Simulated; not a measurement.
**MgAs2C: how the settings move a single-point run**

How sensitive is a single-point run of MgAs2C to its settings? A reference run comes first, then six runs with altered input. The cell is built on a prototype (ordering on wurtzite) and needn't be the phase found in nature.

Program: an electronic-structure code. Level of theory: reference: DFT, PBE, plane waves, PAW. These are calculated values, not measurements.

## Step 1: The structure to begin with

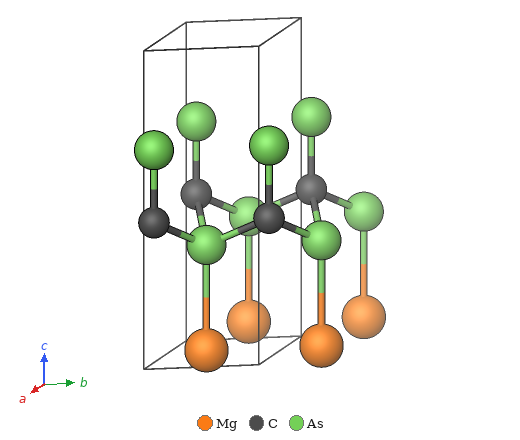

The starting structure, seen slightly off an axis (magnesium orange, carbon dark grey, arsenic green). 2×2×1 cells are drawn.

Structure file:

```
CELL_PARAMETERS angstrom
3.07598 0.00000 0.00000
-1.53799 2.66388 0.00000
0.00000 0.00000 8.72884
ATOMIC_POSITIONS crystal
Mg 0.33333 0.66667 0.08044
C 0.66667 0.33333 0.51544
As 0.33333 0.66667 0.41095
As 0.66667 0.33333 0.74317
```

## Step 2: Reference

The input, input.yaml:

```yaml
crystal:
  lattice:
    - [3.0759791328, 0.0, 0.0]
    - [-1.5379895664, 2.6638760705, 0.0]
    - [0.0, 0.0, 8.7288447403]
  atoms:
    - { symbol: Mg, position: [0.3333333333, 0.6666666667, 0.0804416479] }
    - { symbol: C, position: [0.6666666667, 0.3333333333, 0.5154381519] }
    - { symbol: As, position: [0.3333333333, 0.6666666667, 0.4109542444] }
    - { symbol: As, position: [0.6666666667, 0.3333333333, 0.7431659558] }
kpoints:
  mp_grid: { grid: [6, 6, 2] }
hamiltonian:
  xc: pbe
scf:
  occupations: { method: fermi_dirac, width: 0.02 }
  n_extra_bands: 5
output:
  forces: true
  stress: true
  eigenvalues: true
```

Started as:

```sh
> dft run input.yaml --threads 4 --pin off --max-ram 3686MiB --backend cpu --events-out ev --progress --plain --runs-dir out
```

From the output:

```text
[...]
Basis set: ecut = 420 eV, 1385 PW (Γ), exchange–correlation on 48×48×120 points (8 copies of the dense FFT grid, shifted against one another)
[...]
k-points: 14 of 72 (time reversal used)
[...]
SCF iter   1: F=—  HF=-11885.002242 eV  |F-HF|=—  |Δ(HF+E_count)|=         —  Δρ=6.45e-3  dr2=2.70e-1  ethr=1.77e-3  ⟨swp⟩=6.1  Hψ=1609  notcnv=0
preconditioner: auto → Resta (q_TF=auto, 2.516 Å⁻¹)  ε∞=4.3  [insulator: Δε(μ)=0.066 eV  Ē_g=9.701 eV  σ=0.020 eV  W_gap=0.50  n_scr=24 (ndim 8)  ℏωp=17.6 eV  f_vac=0.000  D(μ)=4.87/eV (n_scr^D=50)  ε∞_Penn≈4.3]
SCF iter   2: F=—  HF=-11884.980706 eV  |F-HF|=—  |Δ(HF+E_count)|=   2.15e-2  Δρ=3.49e-3  dr2=7.36e-2  ethr=6.13e-4  ⟨swp⟩=2.0  Hψ=533  notcnv=0  defer=16
[...]
SCF iter   8: F=—  HF=-11884.971302 eV  |F-HF|=—  |Δ(HF+E_count)|=   1.24e-7  Δρ=1.02e-5  dr2=1.15e-7  ethr=2.33e-9  ⟨swp⟩=2.0  Hψ=604  notcnv=0  defer=16
SCF iter   9: F=-11884.971302 eV  HF=-11884.971302 eV  |F-HF|=9.94e-9  |Δ(HF+E_count)|=   7.00e-8  Δρ=1.95e-6  dr2=5.03e-9  ethr=2.27e-10  ⟨swp⟩=7.7  Hψ=1488  notcnv=0
[...]
SCF converged after 9 iterations
Free energy (F): -11884.971302 eV
[...]
E sigma→0 (E₀):  -11884.967023 eV
[...]
Fermi energy:    9.282380 eV
[...]
  P = ⅓ Tr σ = 1.9983 GPa (19.983 kbar)
[...]
```

Run time: 1.7 s. Hardware: 4 threads of Arm Neoverse N1, shared host; peak memory 0.33 GiB.

## Step 3: Changing settings: occupations.method gaussian, occupations.width 0.5

Edit input.yaml of step 2 so:

```diff
@@ -15,3 +15,3 @@
 scf:
-  occupations: { method: fermi_dirac, width: 0.02 }
+  occupations: { method: gaussian, width: 0.5 }
   n_extra_bands: 5
```

Started as:

```sh
> dft run input.yaml --threads 4 --pin off --max-ram 3686MiB --backend cpu --events-out ev --progress --plain --runs-dir out
```

The log of the run, cut to the lines that bear on the results:

```text
Warning: RAYON_NUM_THREADS=4 ignored (pool sized by the plan → 4); use --threads N
scf.n_extra_bands = 5 over 22 filled bands (N_el = 44.0): the run solves 27 bands
[...]
Pseudopotentials: kind: paw
Pseudopotential: Mg, paw, valence charge 10, recommended cutoff 420 eV (normal), Mg.paw
Pseudopotential: C, paw, valence charge 4, recommended cutoff 420 eV (normal), C.paw
Pseudopotential: As, paw, valence charge 15, recommended cutoff 420 eV (normal), As.paw
Functional definition: PBE
[...]
Crystal: 4 atoms, lattice volume = 71.524 Å³
Basis set: ecut = 420 eV, 1385 PW (Γ), exchange–correlation on 48×48×120 points (8 copies of the dense FFT grid, shifted against one another)
Bands: 27, of which v1, the nominal top of the filled ones, is band 22 counted from 1 (21 counted from 0)
Symmetry: 6 space group operations
Space group: P3m1 (ITA 156), of the structure as read, at distance tolerance 4.2e-5 Å
k-points: 14 of 72 (time reversal used)
[...]
SCF iter   1: F=—  HF=-11885.098627 eV  |F-HF|=—  |Δ(HF+E_count)|=         —  Δρ=5.36e-3  dr2=1.71e-1  ethr=1.77e-3  ⟨swp⟩=5.1  Hψ=1442  notcnv=0
[...]
SCF iter   7: F=-11885.073440 eV  HF=-11885.073441 eV  |F-HF|=3.07e-8  |Δ(HF+E_count)|=   1.27e-7  Δρ=1.14e-5  dr2=9.05e-8  ethr=2.27e-10  ⟨swp⟩=4.7  Hψ=1721  notcnv=0
[...]
SCF converged after 7 iterations
Free energy (F): -11885.073440 eV
[...]
E sigma→0 (E₀):  -11885.002913 eV
Entropy (-TS):   -0.141054 eV (-35.264 meV/atom)
Fermi energy:    9.444190 eV
[...]
--- Forces (eV/Å), atoms counted from 1 ---
  atom   1  Mg     0.00000000    -0.00000000    -0.05535473
  atom   2  C      0.00000000     0.00000000     0.18893122
  atom   3  As     0.00000000     0.00000000    -0.24669792
  atom   4  As     0.00000000     0.00000000     0.11313169
[...]
--- Stress (GPa, compression-positive) ---
        2.358237      -0.000000       0.000000
        0.000000       2.358237      -0.000000
        0.000000      -0.000000       0.995769
  P = ⅓ Tr σ = 1.9041 GPa (19.041 kbar)
--- Band table (eV; the first three rows and the last of 14) ---
  k-point 0: bands = ["-66.5049", "-33.2929", "-33.2239", "-33.2239", "-27.4340", "-27.4340", "-27.3205", "-27.3205", "-27.3080", "-26.5646", "-26.5510", "-26.5510", "-26.5366", "-26.5366", "-7.9862", "-3.7390", "0.9115", "5.1919", "5.5717", "7.2113", "7.2113", "11.7921", "12.6778", [...]
[...]
```

It took 1.5 s on 4 threads of Arm Neoverse N1, shared host; peak memory 0.33 GiB.

Changing the smearing moves the energy by -9.0 meV/atom (σ→0 values), and the largest force goes from 0.28 to 0.25 eV/Å. Cost: 7 SCF cycles against 9.

## Step 4: Changing settings: occupations.width 0.05

Edit input.yaml of step 2 so:

```diff
@@ -15,3 +15,3 @@
 scf:
-  occupations: { method: fermi_dirac, width: 0.02 }
+  occupations: { method: fermi_dirac, width: 0.05 }
   n_extra_bands: 5
```

Started as:

```sh
> dft run input.yaml --threads 4 --pin off --max-ram 3686MiB --backend cpu --events-out ev --progress --plain --runs-dir out
```

The log of the run, cut to the lines that bear on the results:

```text
Warning: RAYON_NUM_THREADS=4 ignored (pool sized by the plan → 4); use --threads N
scf.n_extra_bands = 5 over 22 filled bands (N_el = 44.0): the run solves 27 bands
[...]
Pseudopotentials: kind: paw
Pseudopotential: Mg, paw, valence charge 10, recommended cutoff 420 eV (normal), Mg.paw
Pseudopotential: C, paw, valence charge 4, recommended cutoff 420 eV (normal), C.paw
Pseudopotential: As, paw, valence charge 15, recommended cutoff 420 eV (normal), As.paw
Functional definition: PBE
[...]
Crystal: 4 atoms, lattice volume = 71.524 Å³
Basis set: ecut = 420 eV, 1385 PW (Γ), exchange–correlation on 48×48×120 points (8 copies of the dense FFT grid, shifted against one another)
Bands: 27, of which v1, the nominal top of the filled ones, is band 22 counted from 1 (21 counted from 0)
Symmetry: 6 space group operations
Space group: P3m1 (ITA 156), of the structure as read, at distance tolerance 4.2e-5 Å
[...]
SCF iter   1: F=—  HF=-11885.013995 eV  |F-HF|=—  |Δ(HF+E_count)|=         —  Δρ=5.99e-3  dr2=2.26e-1  ethr=1.77e-3  ⟨swp⟩=6.0  Hψ=1617  notcnv=0
[...]
SCF iter   9: F=-11884.985653 eV  HF=-11884.985653 eV  |F-HF|=2.40e-8  |Δ(HF+E_count)|=   1.19e-7  Δρ=5.76e-6  dr2=5.63e-8  ethr=2.27e-10  ⟨swp⟩=6.8  Hψ=1552  notcnv=0
[...]
SCF converged after 9 iterations
Free energy (F): -11884.985653 eV
[...]
E sigma→0 (E₀):  -11884.972909 eV
Entropy (-TS):   -0.025487 eV (-6.372 meV/atom)
Fermi energy:    9.302191 eV
[...]
--- Forces (eV/Å), atoms counted from 1 ---
  atom   1  Mg     0.00000000    -0.00000000    -0.03389666
  atom   2  C      0.00000000     0.00000000     0.20695994
  atom   3  As    -0.00000000     0.00000000    -0.26505037
  atom   4  As     0.00000000     0.00000000     0.09199090
[...]
--- Stress (GPa, compression-positive) ---
        2.442172      -0.000000      -0.000000
        0.000000       2.442172      -0.000000
        0.000000      -0.000000       1.080277
  P = ⅓ Tr σ = 1.9882 GPa (19.882 kbar)
--- Band table (eV; the first three rows and the last of 14) ---
[... band rows left out ...]
[...]
```

Wall time 1.7 s (4 threads of Arm Neoverse N1, shared host); peak memory 0.33 GiB.

Changing the smearing moves the energy by -1.5 meV/atom (σ→0 values).

## Step 5: A run with other settings

Edit input.yaml of step 2 so:

```diff
@@ -17,2 +17,4 @@
   n_extra_bands: 5
+  mixing: { beta: 1.0 }
+  max_iter: 86
 output:
```

Started as:

```sh
> dft run input.yaml --threads 4 --pin off --max-ram 3686MiB --backend cpu --events-out ev --progress --plain --runs-dir out
```

The log of the run, cut to the lines that bear on the results:

```text
Warning: RAYON_NUM_THREADS=4 ignored (pool sized by the plan → 4); use --threads N
scf.n_extra_bands = 5 over 22 filled bands (N_el = 44.0): the run solves 27 bands
[...]
Pseudopotentials: kind: paw
Pseudopotential: Mg, paw, valence charge 10, recommended cutoff 420 eV (normal), Mg.paw
Pseudopotential: C, paw, valence charge 4, recommended cutoff 420 eV (normal), C.paw
Pseudopotential: As, paw, valence charge 15, recommended cutoff 420 eV (normal), As.paw
Functional definition: PBE
[...]
Crystal: 4 atoms, lattice volume = 71.524 Å³
Basis set: ecut = 420 eV, 1385 PW (Γ), exchange–correlation on 48×48×120 points (8 copies of the dense FFT grid, shifted against one another)
Bands: 27, of which v1, the nominal top of the filled ones, is band 22 counted from 1 (21 counted from 0)
Symmetry: 6 space group operations
Space group: P3m1 (ITA 156), of the structure as read, at distance tolerance 4.2e-5 Å
[...]
SCF iter   1: F=—  HF=-11885.002242 eV  |F-HF|=—  |Δ(HF+E_count)|=         —  Δρ=6.45e-3  dr2=2.70e-1  ethr=1.77e-3  ⟨swp⟩=6.1  Hψ=1609  notcnv=0
[...]
SCF iter  10: F=-11884.971302 eV  HF=-11884.971302 eV  |F-HF|=5.67e-8  |Δ(HF+E_count)|=   1.33e-8  Δρ=3.36e-6  dr2=6.12e-8  ethr=2.27e-10  ⟨swp⟩=7.8  Hψ=1535  notcnv=0
[...]
SCF converged after 10 iterations
Free energy (F): -11884.971302 eV
[...]
E sigma→0 (E₀):  -11884.967023 eV
Entropy (-TS):   -0.008558 eV (-2.139 meV/atom)
Fermi energy:    9.282344 eV
[...]
--- Forces (eV/Å), atoms counted from 1 ---
  atom   1  Mg     0.00000000    -0.00000000    -0.01280374
  atom   2  C     -0.00000000     0.00000000     0.22223562
  atom   3  As    -0.00000000     0.00000000    -0.28416501
  atom   4  As     0.00000000     0.00000000     0.07449969
[...]
--- Stress (GPa, compression-positive) ---
        2.505286       0.000000       0.000000
        0.000000       2.505286      -0.000000
        0.000000      -0.000000       0.984801
  P = ⅓ Tr σ = 1.9985 GPa (19.985 kbar)
--- Band table (eV; the first three rows and the last of 14) ---
[... band rows left out ...]
[...]
```

Run time: 1.6 s. Hardware: 4 threads of Arm Neoverse N1, shared host; peak memory 0.33 GiB.

## Step 6: A look at that input

This run ends as converged. Convergence says nothing about whether the input makes sense.

Look at the input: scf.mixing.beta is 1.0. The risk: mixing too aggressive. Here it converged all the same; such a setting changes the road, not the converged state.

To undo it: delete scf.mixing.beta (the default then holds).

Same state: the changed mixing leaves the energy within 0.5 meV/atom. Cost: 10 SCF cycles against 9.

## Step 7: Variant: xc pbesol

Edit input.yaml of step 2 so:

```diff
@@ -13,3 +13,3 @@
 hamiltonian:
-  xc: pbe
+  xc: pbesol
 scf:
```

Started as:

```sh
> dft run input.yaml --threads 4 --pin off --max-ram 3686MiB --backend cpu --events-out ev --progress --plain --runs-dir out
```

The log of the run, cut to the lines that bear on the results:

```text
Warning: RAYON_NUM_THREADS=4 ignored (pool sized by the plan → 4); use --threads N
scf.n_extra_bands = 5 over 22 filled bands (N_el = 44.0): the run solves 27 bands
[...]
Pseudopotentials: kind: paw
Pseudopotential: Mg, paw, valence charge 10, recommended cutoff 420 eV (normal), Mg.paw
Pseudopotential: C, paw, valence charge 4, recommended cutoff 420 eV (normal), C.paw
Pseudopotential: As, paw, valence charge 15, recommended cutoff 420 eV (normal), As.paw
Functional definition: PBEsol
[...]
Crystal: 4 atoms, lattice volume = 71.524 Å³
Basis set: ecut = 420 eV, 1385 PW (Γ), exchange–correlation on 48×48×120 points (8 copies of the dense FFT grid, shifted against one another)
Bands: 27, of which v1, the nominal top of the filled ones, is band 22 counted from 1 (21 counted from 0)
Symmetry: 6 space group operations
Space group: P3m1 (ITA 156), of the structure as read, at distance tolerance 4.2e-5 Å
[...]
SCF iter   1: F=—  HF=-11782.885720 eV  |F-HF|=—  |Δ(HF+E_count)|=         —  Δρ=9.31e-3  dr2=3.47e-1  ethr=1.77e-3  ⟨swp⟩=6.1  Hψ=1610  notcnv=0
[...]
SCF iter  10: F=-11782.838381 eV  HF=-11782.838381 eV  |F-HF|=3.78e-8  |Δ(HF+E_count)|=   2.43e-8  Δρ=2.58e-6  dr2=4.14e-8  ethr=2.27e-10  ⟨swp⟩=8.0  Hψ=1539  notcnv=0
[...]
SCF converged after 10 iterations
Free energy (F): -11782.838381 eV
[...]
E sigma→0 (E₀):  -11782.834285 eV
Entropy (-TS):   -0.008191 eV (-2.048 meV/atom)
Fermi energy:    9.172124 eV
[...]
--- Forces (eV/Å), atoms counted from 1 ---
  atom   1  Mg     0.00000000    -0.00000000    -0.00337332
  atom   2  C      0.00000000     0.00000000     0.23536116
  atom   3  As    -0.00000000     0.00000000    -0.12861254
  atom   4  As     0.00000000     0.00000000    -0.10336124
[...]
--- Stress (GPa, compression-positive) ---
       -0.380611       0.000000       0.000000
        0.000000      -0.380611      -0.000000
        0.000000      -0.000000      -1.866842
  P = ⅓ Tr σ = -0.8760 GPa (-8.760 kbar)
--- Band table (eV; the first three rows and the last of 14) ---
[... band rows left out ...]
[...]
```

Wall time 1.7 s (4 threads of Arm Neoverse N1, shared host); peak memory 0.33 GiB.

After a change of functional the difference of the totals has no physical meaning; the pressure goes from 2.0 to -0.9 GPa and the largest force goes from 0.28 to 0.24 eV/Å. At this fixed cell a lower pressure means that this functional prefers a smaller volume than the reference.

## Step 8: Changing settings: ecutwfc 300

Edit input.yaml of step 2 so:

```diff
@@ -21 +21,3 @@
   eigenvalues: true
+basis:
+  ecutwfc: 300
```

Started as:

```sh
> dft run input.yaml --threads 4 --pin off --max-ram 3686MiB --backend cpu --events-out ev --progress --plain --runs-dir out
```

The log of the run, cut to the lines that bear on the results:

```text
Warning: basis.ecutwfc = 300 eV is below the records' recommended 420 eV, and the density's cutoff is lower with it unless basis.ecutrho_ratio is high enough to keep the records' density cutoff: compare with a run at a higher cutoff
Warning: RAYON_NUM_THREADS=4 ignored (pool sized by the plan → 4); use --threads N
scf.n_extra_bands = 5 over 22 filled bands (N_el = 44.0): the run solves 27 bands
[...]
Pseudopotentials: kind: paw
Pseudopotential: Mg, paw, valence charge 10, recommended cutoff 420 eV (normal), Mg.paw
Pseudopotential: C, paw, valence charge 4, recommended cutoff 420 eV (normal), C.paw
Pseudopotential: As, paw, valence charge 15, recommended cutoff 420 eV (normal), As.paw
Functional definition: PBE
[...]
Crystal: 4 atoms, lattice volume = 71.524 Å³
Basis set: ecut = 300 eV, 847 PW (Γ), exchange–correlation on 36×36×100 points (8 copies of the dense FFT grid, shifted against one another)
Bands: 27, of which v1, the nominal top of the filled ones, is band 22 counted from 1 (21 counted from 0)
[...]
Space group: P3m1 (ITA 156), of the structure as read, at distance tolerance 4.2e-5 Å
k-points: 14 of 72 (time reversal used)
[...]
SCF iter   1: F=—  HF=-11884.743862 eV  |F-HF|=—  |Δ(HF+E_count)|=         —  Δρ=7.89e-3  dr2=2.77e-1  ethr=1.77e-3  ⟨swp⟩=6.1  Hψ=1552  notcnv=0
[...]
SCF iter  10: F=-11884.708636 eV  HF=-11884.708636 eV  |F-HF|=4.47e-9  |Δ(HF+E_count)|=   2.07e-8  Δρ=2.37e-6  dr2=9.19e-9  ethr=2.27e-10  ⟨swp⟩=7.6  Hψ=1516  notcnv=0
[...]
SCF converged after 10 iterations
Free energy (F): -11884.708636 eV
[...]
E sigma→0 (E₀):  -11884.704347 eV
Entropy (-TS):   -0.008578 eV (-2.144 meV/atom)
Fermi energy:    9.282626 eV
[...]
--- Forces (eV/Å), atoms counted from 1 ---
  atom   1  Mg     0.00000000    -0.00000000    -0.01235603
  atom   2  C      0.00000000     0.00000000     0.22255287
  atom   3  As     0.00000000     0.00000000    -0.26965838
  atom   4  As     0.00000000     0.00000000     0.05943691
[...]
--- Stress (GPa, compression-positive) ---
        2.441974       0.000000       0.000000
       -0.000000       2.441974      -0.000000
        0.000000      -0.000000       0.957711
  P = ⅓ Tr σ = 1.9472 GPa (19.472 kbar)
--- Band table (eV; the first three rows and the last of 14) ---
[... band rows left out ...]
[...]
```

It took 1.2 s on 4 threads of Arm Neoverse N1, shared host; peak memory 0.3 GiB.

Changing the cutoff moves the energy by +65.7 meV/atom. The lower cutoff gives the higher energy: the smaller basis describes the state less well. The log warns that the cutoff is under what these potentials recommend, so the shift is basis error.

## Step 9: Variant: occupations.method gaussian, occupations.width 0.05

Edit input.yaml of step 2 so:

```diff
@@ -15,3 +15,3 @@
 scf:
-  occupations: { method: fermi_dirac, width: 0.02 }
+  occupations: { method: gaussian, width: 0.05 }
   n_extra_bands: 5
```

Started as:

```sh
> dft run input.yaml --threads 4 --pin off --max-ram 3686MiB --backend cpu --events-out ev --progress --plain --runs-dir out
```

The log of the run, cut to the lines that bear on the results:

```text
Warning: RAYON_NUM_THREADS=4 ignored (pool sized by the plan → 4); use --threads N
scf.n_extra_bands = 5 over 22 filled bands (N_el = 44.0): the run solves 27 bands
[...]
Pseudopotentials: kind: paw
Pseudopotential: Mg, paw, valence charge 10, recommended cutoff 420 eV (normal), Mg.paw
Pseudopotential: C, paw, valence charge 4, recommended cutoff 420 eV (normal), C.paw
Pseudopotential: As, paw, valence charge 15, recommended cutoff 420 eV (normal), As.paw
Functional definition: PBE
[...]
Crystal: 4 atoms, lattice volume = 71.524 Å³
Basis set: ecut = 420 eV, 1385 PW (Γ), exchange–correlation on 48×48×120 points (8 copies of the dense FFT grid, shifted against one another)
Bands: 27, of which v1, the nominal top of the filled ones, is band 22 counted from 1 (21 counted from 0)
Symmetry: 6 space group operations
Space group: P3m1 (ITA 156), of the structure as read, at distance tolerance 4.2e-5 Å
[...]
SCF iter   1: F=—  HF=-11885.002348 eV  |F-HF|=—  |Δ(HF+E_count)|=         —  Δρ=6.46e-3  dr2=2.71e-1  ethr=1.77e-3  ⟨swp⟩=6.0  Hψ=1617  notcnv=0
[...]
SCF iter   9: F=-11884.971320 eV  HF=-11884.971320 eV  |F-HF|=7.17e-9  |Δ(HF+E_count)|=   4.25e-8  Δρ=1.74e-6  dr2=4.87e-9  ethr=2.27e-10  ⟨swp⟩=6.8  Hψ=1628  notcnv=0
[...]
SCF converged after 9 iterations
Free energy (F): -11884.971320 eV
[...]
E sigma→0 (E₀):  -11884.966971 eV
Entropy (-TS):   -0.008699 eV (-2.175 meV/atom)
Fermi energy:    9.282850 eV
[...]
--- Forces (eV/Å), atoms counted from 1 ---
  atom   1  Mg     0.00000000    -0.00000000    -0.01378430
  atom   2  C      0.00000000     0.00000000     0.22111688
  atom   3  As     0.00000000     0.00000000    -0.28340240
  atom   4  As     0.00000000     0.00000000     0.07607445
[...]
--- Stress (GPa, compression-positive) ---
        2.501420      -0.000000       0.000000
       -0.000000       2.501420      -0.000000
        0.000000      -0.000000       1.002026
  P = ⅓ Tr σ = 2.0016 GPa (20.016 kbar)
--- Band table (eV; the first three rows and the last of 14) ---
[... band rows left out ...]
[...]
```

Run time: 1.6 s. Hardware: 4 threads of Arm Neoverse N1, shared host; peak memory 0.33 GiB.

Changing the smearing leaves the energy as it was (0.0 meV/atom).

## Step 10: All runs together

```tsv
run	ending	energy change	pressure (GPa)	gap (eV)	force (eV/Å)	cycles	time
reference	converged	0	2.0	0.00	0.28	9	1.7 s
1: occupations.method gaussian, occupations.width 0.5	converged	-9.0 meV/atom (σ→0)	1.9	0.00	0.25	7	1.5 s
2: occupations.width 0.05	converged	-1.5 meV/atom (σ→0)	2.0	0.00	0.27	9	1.7 s
3: mixing.beta 1.0	converged	0.0 meV/atom	2.0	0.00	0.28	10	1.6 s
4: xc pbesol	converged	not comparable	-0.9	0.00	0.24	10	1.7 s
5: ecutwfc 300	converged	+65.7 meV/atom	1.9	0.00	0.27	10	1.2 s
6: occupations.method gaussian, occupations.width 0.05	converged	0.0 meV/atom (σ→0)	2.0	0.00	0.28	9	1.6 s
```

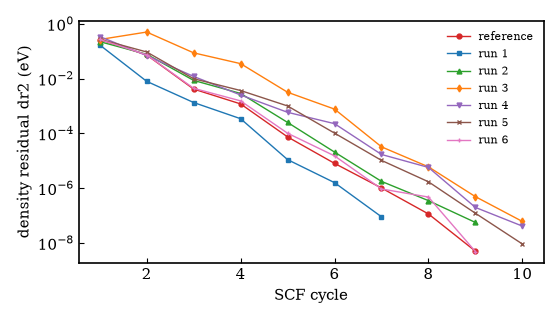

Residual by cycle in the longest SCF loop of each run; runs are numbered as in the table.

Run 5 ran under the cutoff that the potentials recommend, as the log warns, so basis error is mixed into its values.
